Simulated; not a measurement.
# The perfect armchair graphene nanoribbon (N = 12, H edges), part 2 of 3

Aim: is the armchair graphene nanoribbon (N = 12, H edges) a metal or a semiconductor?

DFT PBE, plane waves, PAW; relaxation of a wire's period (the session's first sound run).

So far. Step 2 (The relaxed wire): The cell's length comes to 4.290 Å with spin left out.

### 3. Bands of the perfect wire

This step: DFT PBE, plane waves, PAW; bands of a perfect wire.

At the relaxed period the bands are computed along the axis; those that cross an energy going forward count the channels that a perfect wire would open there.

Input file input.yaml:

```yaml
crystal:
  lattice:
    - [22.381, 0.0, 0.0]
    - [0.0, 7.0, 0.0]
    - [0.0, 0.0, 4.2902382092]
  atoms:
    - { symbol: C, position: [0.198436801, 0.5, 0.006809759] }
    - { symbol: C, position: [0.307161913, 0.5, 0.999970969] }
    - { symbol: C, position: [0.417438883, 0.5, 0.999548826] }
    - { symbol: C, position: [0.52760134, 0.5, 0.000254126] }
    - { symbol: C, position: [0.637505528, 0.5, 0.000607433] }
    - { symbol: C, position: [0.747797246, 0.5, 0.998757971] }
    - { symbol: C, position: [0.198436801, 0.5, 0.326523575] }
    - { symbol: C, position: [0.307161913, 0.5, 0.333362365] }
    - { symbol: C, position: [0.417438883, 0.5, 0.333784508] }
    - { symbol: C, position: [0.52760134, 0.5, 0.333079208] }
    - { symbol: C, position: [0.637505528, 0.5, 0.3327259] }
    - { symbol: C, position: [0.747797246, 0.5, 0.334575363] }
    - { symbol: H, position: [0.844378131, 0.5, 0.386943282] }
    - { symbol: H, position: [0.155621869, 0.5, 0.446390051] }
    - { symbol: C, position: [0.252202754, 0.5, 0.498757971] }
    - { symbol: C, position: [0.362494472, 0.5, 0.500607433] }
    - { symbol: C, position: [0.47239866, 0.5, 0.500254126] }
    - { symbol: C, position: [0.582561117, 0.5, 0.499548826] }
    - { symbol: C, position: [0.692838087, 0.5, 0.499970969] }
    - { symbol: C, position: [0.801563199, 0.5, 0.506809759] }
    - { symbol: C, position: [0.252202754, 0.5, 0.834575363] }
    - { symbol: C, position: [0.362494472, 0.5, 0.8327259] }
    - { symbol: C, position: [0.47239866, 0.5, 0.833079208] }
    - { symbol: C, position: [0.582561117, 0.5, 0.833784508] }
    - { symbol: C, position: [0.692838087, 0.5, 0.833362365] }
    - { symbol: C, position: [0.801563199, 0.5, 0.826523575] }
    - { symbol: H, position: [0.155621869, 0.5, 0.886943282] }
    - { symbol: H, position: [0.844378131, 0.5, 0.946390051] }
kpoints:
  mp_grid: { grid: [1, 1, 19] }
  band_path: { path: ["Γ", Z], npoints: 90 }
scf:
  occupations: { method: fermi_dirac, width: 0.05 }
hamiltonian:
  xc: pbe
output:
  dos: { e_range: [-5, 4] }
  write_potential: true
  write_density: true
  volumetric_format: npy
```

Run with:

```
dft run input.yaml --threads 4 --pin off --max-ram 16384MiB --backend cpu --events-out ev --progress --plain --runs-dir out
```

Numbers of over 12 decimals in the logs are rounded to 6 here.

Output:

```text
[...]
Crystal: 28 atoms, lattice volume = 672.139 Å³
Basis set: ecut = 420 eV, 13167 PW (Γ)
Bands: 78, of which v1, the nominal top of the filled ones, is band 50 counted from 1 (49 counted from 0)
Symmetry: 8 space group operations
[...]
k-points: 10 of 19
[...]
SCF iter   1: F=—  HF=-6085.848015 eV  |F-HF|=—  |Δ(HF+E_count)|=         —  Δρ=2.63e-3  dr2=1.48e-1  ethr=1.77e-3  ⟨swp⟩=9.8  Hψ=4712  notcnv=0  defer=140
[...]
SCF iter   8: F=-6085.815320 eV  HF=-6085.815319 eV  |F-HF|=3.61e-7  |Δ(HF+E_count)|=   5.01e-8  Δρ=4.09e-6  dr2=6.50e-8  ethr=1.00e-10  ⟨swp⟩=24.4  Hψ=5895  notcnv=0
SCF 1 converged in 8 iterations: F = -6085.815320 eV  dr2 = 6.50e-8
[...]
NSCF: frozen V_eff on 91 k-points
WARN: The output density's exchange-correlation potential varies sharply where the density is thin. Do not read a vacuum level from v_tot or v_xc, or from such a field of the output density. On a cell that repeats whose density bears no net charge and no dipole along the vacuum's axis use v_es (v_loc + v_h of the components); under efield.dipole_correction with no amplitude use v_es + v_field, which holds any externa [...]
SCF converged after 8 iterations
Free energy (F): -6085.815320 eV
[...]
Internal energy: -6085.815137 eV  (E = F + TS)
E sigma→0 (E₀):  -6085.815228 eV
Entropy (-TS):   -0.000183 eV (-0.007 meV/atom)
Fermi energy:    -0.369972 eV
[...]
--- Band table (eV; the first three rows and the last of 10) ---
  k-point 0: bands = [... 46 lower, -2.1997, -1.5566, -1.2197, -0.6711, -0.0688, 0.5033, 0.7157, 1.1388, ... 24 higher]
  k-point 1: bands = [... 46 lower, -2.3108, -1.6905, -1.2735, -0.9260, 0.1828, 0.5431, 0.8580, 1.2688, ... 24 higher]
  k-point 2: bands = [... 46 lower, -2.4790, -2.0195, -1.4230, -1.3506, 0.5989, 0.6524, 1.2127, 1.6155, ... 24 higher]
  k-point 9: bands = [... 46 lower, -3.6691, -3.4093, -2.9178, -2.7981, 1.4845, 1.6214, 2.3136, 2.6258, ... 24 higher]
```

The job ended after 54 s (4 threads of Arm Neoverse V2, shared host; peak memory 2.8 GiB; 3.6 min of CPU time).

Reading the cycles: dr2 is the Hartree energy of the density residual (eV), the measure of convergence; HF is the Harris–Foulkes estimate of the energy, which meets the free energy F at convergence.

Numbers from this step:

```yaml
band_gap: 0.6022 eV
```

Electronic bands along the path, in eV, zero at the Fermi level; v1 is the highest filled band, c1 the lowest empty one:

```csv
point,v4,v3,v2,v1,c1,c2,c3,c4
Γ,-1.83,-1.19,-0.85,-0.30,0.30,0.87,1.09,1.51
Z,-3.17,-3.17,-2.49,-2.49,1.92,1.92,2.84,2.84
```

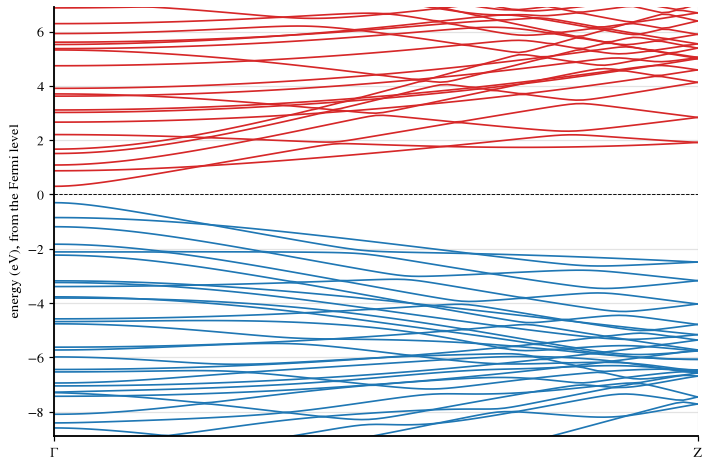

Electronic bands along the path; lines of filled and empty bands in two colours.

The gap is 0.602 eV, with spin left out.

The path shows a direct gap of 0.60 eV (valence top at Γ, conduction bottom at Γ).

### 4. Strain along the wire, period over the relaxed period 0.96, k-mesh 1×1×15

This step: DFT PBE, plane waves, PAW; relaxation at a fixed period.

The period is set to 0.96 times the relaxed one and the atoms relax within it: strain changes bond lengths and angles, which shifts the bands against each other. Against the first PBE run of this kind, the mesh along the wire has 15 points against 19.

The cell differs from the one that the last finished run ended in (c 4.290 → 4.119 Å).

input.yaml: that of step 3 with these lines changed.

```diff
@@ -4,3 +4,3 @@
     - [0.0, 7.0, 0.0]
-    - [0.0, 0.0, 4.2902382092]
+    - [0.0, 0.0, 4.1186286808]
   atoms:
@@ -35,3 +35,3 @@
 kpoints:
-  mp_grid: { grid: [1, 1, 19] }
+  mp_grid: { grid: [1, 1, 15] }
   band_path: { path: ["Γ", Z], npoints: 90 }
@@ -41,6 +41,6 @@
   xc: pbe
+relax:
+  max_steps: 40
+  f_tol: 0.02
 output:
-  dos: { e_range: [-5, 4] }
-  write_potential: true
-  write_density: true
-  volumetric_format: npy
+  stress: true
```

Output:

```text
Warning: output.stress: scf.convergence.dr2_threshold = 1e-7 eV (the SCF's general default) is looser than the 2.8e-9 eV advised for a printed stress (1e-10 eV for each atom of the cell: 28). What an SCF threshold leaves in a stress goes as its square root, and in the free energy as the threshold itself, and one threshold admits the most on a small cell: [figures from the program's tests cut] Every solve of this run  [...]
[...]
Crystal: 28 atoms, lattice volume = 645.253 Å³
Basis set: ecut = 420 eV, 12609 PW (Γ), exchange–correlation on 300×96×60 points (8 copies of the dense FFT grid, shifted against one another)
Bands: 78, of which v1, the nominal top of the filled ones, is band 50 counted from 1 (49 counted from 0)
Symmetry: 8 space group operations
[...]
k-points: 8 of 15
[...]
SCF iter   1: F=—  HF=-6084.575745 eV  |F-HF|=—  |Δ(HF+E_count)|=         —  Δρ=2.41e-3  dr2=1.17e-1  ethr=1.77e-3  ⟨swp⟩=10.2  Hψ=3787  notcnv=0  defer=115
[...]
SCF iter   6: F=-6084.556937 eV  HF=-6084.556935 eV  |F-HF|=2.10e-6  |Δ(HF+E_count)|=   5.37e-5  Δρ=9.84e-6  dr2=5.96e-7  ethr=6.37e-9  ⟨swp⟩=4.0  Hψ=1833  notcnv=0
SCF 1 converged in 6 iterations: F = -6084.556937 eV  dr2 = 5.96e-7
[...]
relax step   1: F+E_penalty+E_count = -6084.55693742 eV  Δ(F+E_penalty+E_count) = +0.000e0 eV  max|allowed force component| = 1.676e0 eV/Å  Δτ_max = 0.0000 Å  (6 SCF iters, dr2 threshold 1.00e-5 eV, accepted)
[...]
SCF iter   5: F=-6084.707319 eV  HF=-6084.707335 eV  |F-HF|=1.68e-5  |Δ(HF+E_count)|=   4.06e-5  Δρ=4.54e-5  dr2=2.17e-5  ethr=1.00e-7  ⟨swp⟩=3.0  Hψ=2241  notcnv=0
SCF 2 converged in 5 iterations: F = -6084.707319 eV  dr2 = 2.17e-5
[...]
relax step   2: F+E_penalty+E_count = -6084.70731864 eV  Δ(F+E_penalty+E_count) = -1.504e-1 eV  max|allowed force component| = 4.046e-1 eV/Å  Δτ_max = 0.0524 Å  (5 SCF iters, dr2 threshold 1.00e-4 eV, accepted)
SCF iter   1: F=—  HF=-6084.734027 eV  |F-HF|=—  |Δ(HF+E_count)|=         —  Δρ=2.76e-3  dr2=2.38e-2  ethr=2.66e-4  ⟨swp⟩=3.9  Hψ=1511  notcnv=0  defer=157
[...]
SCF iter   5: F=-6084.727997 eV  HF=-6084.728002 eV  |F-HF|=4.90e-6  |Δ(HF+E_count)|=   8.17e-6  Δρ=2.25e-5  dr2=5.91e-6  ethr=1.02e-8  ⟨swp⟩=5.0  Hψ=2074  notcnv=0
SCF 3 converged in 5 iterations: F = -6084.727997 eV  dr2 = 5.91e-6
[...]
relax step   3: F+E_penalty+E_count = -6084.72799679 eV  Δ(F+E_penalty+E_count) = -2.068e-2 eV  max|allowed force component| = 7.545e-2 eV/Å  Δτ_max = 0.0210 Å  (5 SCF iters, dr2 threshold 1.02e-5 eV, accepted)
SCF iter   1: F=—  HF=-6084.728355 eV  |F-HF|=—  |Δ(HF+E_count)|=         —  Δρ=3.44e-4  dr2=4.40e-4  ethr=3.44e-6  ⟨swp⟩=2.0  Hψ=1207  notcnv=0  defer=159
[...]
SCF iter   5: F=-6084.728506 eV  HF=-6084.728506 eV  |F-HF|=5.92e-10  |Δ(HF+E_count)|=   3.96e-7  Δρ=3.02e-6  dr2=2.88e-8  ethr=1.00e-10  ⟨swp⟩=3.9  Hψ=2201  notcnv=0
SCF 4 converged in 5 iterations: F = -6084.728506 eV  dr2 = 2.88e-8
relax step   4: F+E_penalty+E_count = -6084.72850614 eV  Δ(F+E_penalty+E_count) = -5.094e-4 eV  max|allowed force component| = 8.613e-3 eV/Å  Δτ_max = 0.0033 Å  (5 SCF iters, accepted)
[...]
the band table was solved once a step of the walk had ended and its energy, with any forces and stress, was formed, with the checks that follow a solve (4543 applications of the Hamiltonian). They found nothing against the state; the energy, forces and stress were not computed again (output.eigenvalues in the input reference)
[...]
SCF converged after 5 iterations
Free energy (F): -6084.728506 eV
[...]
Internal energy: -6084.722341 eV  (E = F + TS)
E sigma→0 (E₀):  -6084.725423 eV
Entropy (-TS):   -0.006165 eV (-0.220 meV/atom)
Fermi energy:    -0.086538 eV
[...]
--- Forces (eV/Å), atoms counted from 1 ---
  atom   1  C      0.00708465     0.00000000    -0.00391298
  atom   2  C     -0.00388198     0.00000000     0.00415726
  atom   3  C     -0.00200315    -0.00000000    -0.00760614
  atom   4  C      0.00664558    -0.00000000     0.00223912
  atom   5  C     -0.00557022     0.00000000    -0.00064729
  atom   6  C     -0.00289996     0.00000000    -0.00861324
  atom   7  C      0.00708465    -0.00000000     0.00391298
  atom   8  C     -0.00388198    -0.00000000    -0.00415726
  atom   9  C     -0.00200315    -0.00000000     0.00760614
  atom  10  C      0.00664558     0.00000000    -0.00223912
  atom  11  C     -0.00557022    -0.00000000     0.00064729
  atom  12  C     -0.00289996    -0.00000000     0.00861324
  atom  13  H      0.00513083     0.00000000    -0.00275056
  atom  14  H     -0.00513083    -0.00000000     0.00275056
  atom  15  C      0.00289996     0.00000000    -0.00861324
  atom  16  C      0.00557022     0.00000000    -0.00064729
  atom  17  C     -0.00664558    -0.00000000     0.00223912
  atom  18  C      0.00200315     0.00000000    -0.00760614
  atom  19  C      0.00388198     0.00000000     0.00415726
  atom  20  C     -0.00708465     0.00000000    -0.00391298
  atom  21  C      0.00289996    -0.00000000     0.00861324
  atom  22  C      0.00557022    -0.00000000     0.00064729
  atom  23  C     -0.00664558     0.00000000    -0.00223912
  atom  24  C      0.00200315     0.00000000     0.00760614
  atom  25  C      0.00388198    -0.00000000    -0.00415726
  atom  26  C     -0.00708465    -0.00000000     0.00391298
  atom  27  H     -0.00513083     0.00000000    -0.00275056
  atom  28  H      0.00513083    -0.00000000     0.00275056
  max |Σ_I F_I| component: 8.67e-19 eV/Å
--- Stress (GPa, compression-positive) ---
       -0.017631      -0.000000      -0.000000
       -0.000000       0.123031       0.000000
       -0.000000       0.000000      13.306860
  P = ⅓ Tr σ = 4.4708 GPa (44.708 kbar)
--- Band table (eV; the first three rows and the last of 8) ---
  k-point 0: bands = [... 46 lower, -1.6852, -1.2320, -1.0508, -0.1644, -0.0087, 0.8997, 0.9889, 1.4276, ... 24 higher]
  k-point 1: bands = [... 46 lower, -1.8975, -1.3173, -1.2893, -0.6967, 0.5084, 1.0194, 1.1654, 1.6657, ... 24 higher]
  k-point 2: bands = [... 46 lower, -2.3987, -1.8626, -1.4825, -1.3055, 1.0754, 1.1122, 1.7373, 2.1139, ... 24 higher]
  k-point 7: bands = [... 46 lower, -3.6712, -3.3125, -2.9248, -2.7623, 1.6600, 1.8423, 2.4584, 2.8758, ... 24 higher]
--- Relaxed structure (4 steps of the walk, 4 accepted, 0 SCFs on fresh bases) ---
  F+E_penalty+E_count = -6084.72850614 eV   max|allowed force component| = 8.613e-3 eV/Å
  atoms:
    - { symbol: C, position: [0.195563, 0.500000, 0.00297914] }
    - { symbol: C, position: [0.305622, 0.500000, 0.998253] }
    - { symbol: C, position: [0.416790, 0.500000, 0.998251] }
    - { symbol: C, position: [0.527799, 0.500000, -0.00142738] }
    - { symbol: C, position: [0.638648, 0.500000, -0.00105053] }
    - { symbol: C, position: [0.749727, 0.500000, 0.997204] }
    - { symbol: C, position: [0.195563, 0.500000, 0.330354] }
    - { symbol: C, position: [0.305622, 0.500000, 0.335081] }
    - { symbol: C, position: [0.416790, 0.500000, 0.335083] }
    - { symbol: C, position: [0.527799, 0.500000, 0.334761] }
    - { symbol: C, position: [0.638648, 0.500000, 0.334384] }
    - { symbol: C, position: [0.749727, 0.500000, 0.336129] }
    - { symbol: H, position: [0.846733, 0.500000, 0.375320] }
    - { symbol: H, position: [0.153267, 0.500000, 0.458013] }
    - { symbol: C, position: [0.250273, 0.500000, 0.497204] }
    - { symbol: C, position: [0.361352, 0.500000, 0.498949] }
    - { symbol: C, position: [0.472201, 0.500000, 0.498573] }
    - { symbol: C, position: [0.583210, 0.500000, 0.498251] }
    - { symbol: C, position: [0.694378, 0.500000, 0.498253] }
    - { symbol: C, position: [0.804437, 0.500000, 0.502979] }
    - { symbol: C, position: [0.250273, 0.500000, 0.836129] }
    - { symbol: C, position: [0.361352, 0.500000, 0.834384] }
    - { symbol: C, position: [0.472201, 0.500000, 0.834761] }
    - { symbol: C, position: [0.583210, 0.500000, 0.835083] }
    - { symbol: C, position: [0.694378, 0.500000, 0.835081] }
    - { symbol: C, position: [0.804437, 0.500000, 0.830354] }
    - { symbol: H, position: [0.153267, 0.500000, 0.875320] }
    - { symbol: H, position: [0.846733, 0.500000, 0.958013] }
```

Run time: 59 s. Hardware: 4 threads; peak memory 2.7 GiB; 3.9 min of CPU time.

The steps of the relaxation:

```csv
step,energy less that of the first step (eV),largest force component (eV/Å)
1,0.0000,1.6758
2,-0.1504,0.4046
3,-0.1711,0.0755
4,-0.1716,0.0086
```

Forces are held to the 8 operations that the run works with; a distortion that breaks them can't arise in this run.

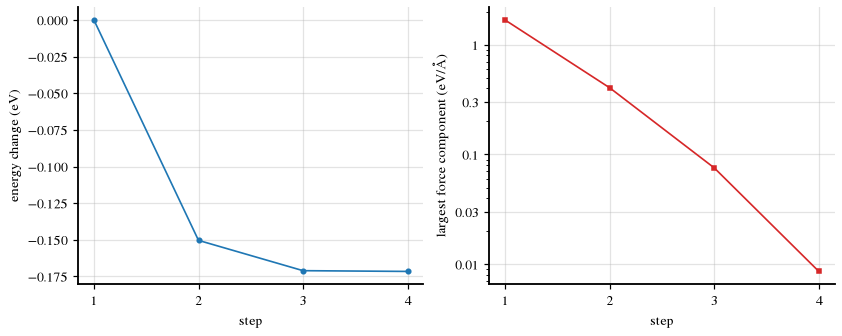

Energy and largest force along the relaxation.

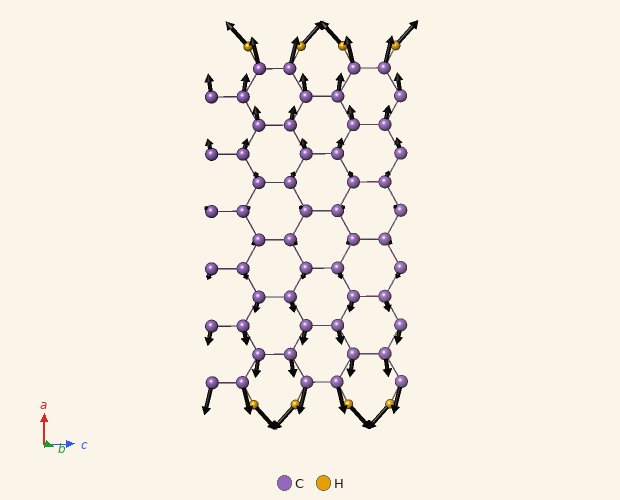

Displacements in the relaxation, exaggerated; the longest in the cell stands for 0.07 Å. 1×1×2 cells are drawn. Some periodic images of atoms are drawn too.

The atoms that moved most (Å):

```csv
atom,dx,dy,dz,length
H14,-0.053,0.000,0.048,0.071
H28,0.053,0.000,0.048,0.071
H27,-0.053,0.000,-0.048,0.071
H13,0.053,0.000,-0.048,0.071
C20,0.064,0.000,-0.016,0.066
C1,-0.064,0.000,-0.016,0.066
C26,0.064,0.000,0.016,0.066
C7,-0.064,0.000,0.016,0.066
```

Final coordinates:

```xyz
28
Lattice="22.3810 0.0000 0.0000 0.0000 7.0000 0.0000 0.0000 0.0000 4.1186" Properties=species:S:1:pos:R:3
C     4.3769    3.5000    0.0123
C     6.8401    3.5000    4.1114
C     9.3282    3.5000    4.1114
C    11.8127    3.5000   -0.0059
C    14.2936    3.5000   -0.0043
C    16.7796    3.5000    4.1071
C     4.3769    3.5000    1.3606
C     6.8401    3.5000    1.3801
C     9.3282    3.5000    1.3801
C    11.8127    3.5000    1.3788
C    14.2936    3.5000    1.3772
C    16.7796    3.5000    1.3844
H    18.9507    3.5000    1.5458
H     3.4303    3.5000    1.8864
C     5.6014    3.5000    2.0478
C     8.0874    3.5000    2.0550
C    10.5683    3.5000    2.0534
C    13.0528    3.5000    2.0521
C    15.5409    3.5000    2.0521
C    18.0041    3.5000    2.0716
C     5.6014    3.5000    3.4437
C     8.0874    3.5000    3.4365
C    10.5683    3.5000    3.4381
C    13.0528    3.5000    3.4394
C    15.5409    3.5000    3.4394
C    18.0041    3.5000    3.4199
H     3.4303    3.5000    3.6051
H    18.9507    3.5000    3.9457
```

Numbers from this step:

```yaml
energy_at_zero_smearing: -6084.7254 eV
band_gap: 0.1557 eV
```

The electronic bands at the labelled points (eV, zero at the Fermi level; v1 is the highest filled band, c1 the lowest empty one):

```csv
point,v4,v3,v2,v1,c1,c2,c3,c4
Γ,-1.60,-1.15,-0.96,-0.08,0.08,0.99,1.08,1.51
Z,-3.41,-3.41,-2.75,-2.75,1.83,1.83,2.75,2.75
```

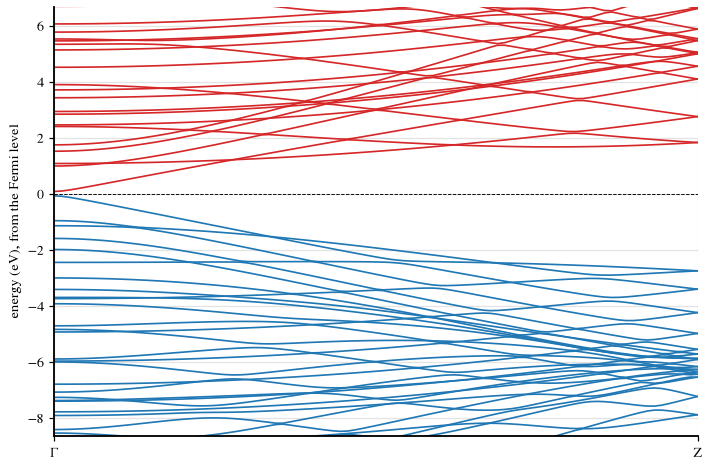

Electronic bands along the path; lines of filled and empty bands in two colours.

The gap is 0.156 eV, against 0.602 eV under PBE at the relaxed period.

### 5. At a strained period, period over the relaxed period 0.98, k-mesh 1×1×15

The period is set to 0.98 times the relaxed one and the atoms relax within it: strain changes bond lengths and angles, which shifts the bands against each other. Against the first PBE run of this kind, the mesh along the wire has 15 points against 19.

The cell differs from the one that the last finished run ended in (c 4.119 → 4.204 Å).

input.yaml: that of step 4 with these lines changed.

```diff
@@ -4,3 +4,3 @@
     - [0.0, 7.0, 0.0]
-    - [0.0, 0.0, 4.1186286808]
+    - [0.0, 0.0, 4.204433445]
   atoms:
```

Output:

```text
[...]
Crystal: 28 atoms, lattice volume = 658.696 Å³
Basis set: ecut = 420 eV, 12859 PW (Γ), exchange–correlation on 300×96×60 points (8 copies of the dense FFT grid, shifted against one another)
Bands: 78, of which v1, the nominal top of the filled ones, is band 50 counted from 1 (49 counted from 0)
Symmetry: 8 space group operations
[...]
- { symbol: H, position: [0.845398, 0.5, 0.380785] }
    - { symbol: H, position: [0.154602, 0.5, 0.452548] }
[...]
- { symbol: C, position: [0.472298, 0.5, 0.833811] }
    - { symbol: C, position: [0.582855, 0.5, 0.834416] }
    - { symbol: C, position: [0.693541, 0.5, 0.834101] }
    - { symbol: C, position: [0.802882, 0.5, 0.828451] }
    - { symbol: H, position: [0.154602, 0.5, 0.880785] }
    - { symbol: H, position: [0.845398, 0.5, 0.952548] }
[key lines of the parts left out:]
SCF converged after 5 iterations
Free energy (F): -6085.550837 eV
Fermi energy:    -0.231342 eV
P = ⅓ Tr σ = 2.1750 GPa (21.750 kbar)
```

It took 61 s on 4 threads; peak memory 2.8 GiB.

Relaxation path:

```csv
step,energy less that of the first step (eV),largest force component (eV/Å)
1,0.0000,0.7644
2,-0.0340,0.2037
3,-0.0384,0.0368
4,-0.0385,0.0076
```

Forces are held to the 8 operations that the run works with; a distortion that breaks them can't arise in this run.

The atoms that moved most (Å):

```csv
atom,dx,dy,dz,length
H14,-0.023,0.000,0.026,0.035
H28,0.023,0.000,0.026,0.035
H27,-0.023,0.000,-0.026,0.035
H13,0.023,0.000,-0.026,0.035
C20,0.030,0.000,-0.008,0.031
C1,-0.030,0.000,-0.008,0.031
C26,0.030,0.000,0.008,0.031
C7,-0.030,0.000,0.008,0.031
```

The relaxed structure:

```xyz
28
Lattice="22.3810 0.0000 0.0000 0.0000 7.0000 0.0000 0.0000 0.0000 4.2044" Properties=species:S:1:pos:R:3
C     4.4117    3.5000    0.0205
C     6.8589    3.5000    4.2012
C     9.3361    3.5000    4.1999
C    11.8105    3.5000   -0.0020
C    14.2793    3.5000   -0.0005
C    16.7558    3.5000    4.1959
C     4.4117    3.5000    1.3810
C     6.8589    3.5000    1.4047
C     9.3361    3.5000    1.4060
C    11.8105    3.5000    1.4035
C    14.2793    3.5000    1.4020
C    16.7558    3.5000    1.4100
H    18.9208    3.5000    1.6010
H     3.4602    3.5000    1.9027
C     5.6252    3.5000    2.0937
C     8.1017    3.5000    2.1017
C    10.5705    3.5000    2.1002
C    13.0449    3.5000    2.0977
C    15.5221    3.5000    2.0990
C    17.9693    3.5000    2.1227
C     5.6252    3.5000    3.5122
C     8.1017    3.5000    3.5042
C    10.5705    3.5000    3.5057
C    13.0449    3.5000    3.5082
C    15.5221    3.5000    3.5069
C    17.9693    3.5000    3.4832
H     3.4602    3.5000    3.7032
H    18.9208    3.5000    4.0049
```

The gap is 0.397 eV, against 0.602 eV under PBE at the relaxed period.

(Continued in part 3 of 3.)

[Logs are printed without paths, hosts, clocks, repeated set-up lines and the standing remarks that a program may print on its own settings, such as how far it seeks lower states.]

[Hosts, paths, dates, database ids (printed as entryN), source tags and the programs' standing remarks are cut or masked in the printed files.]
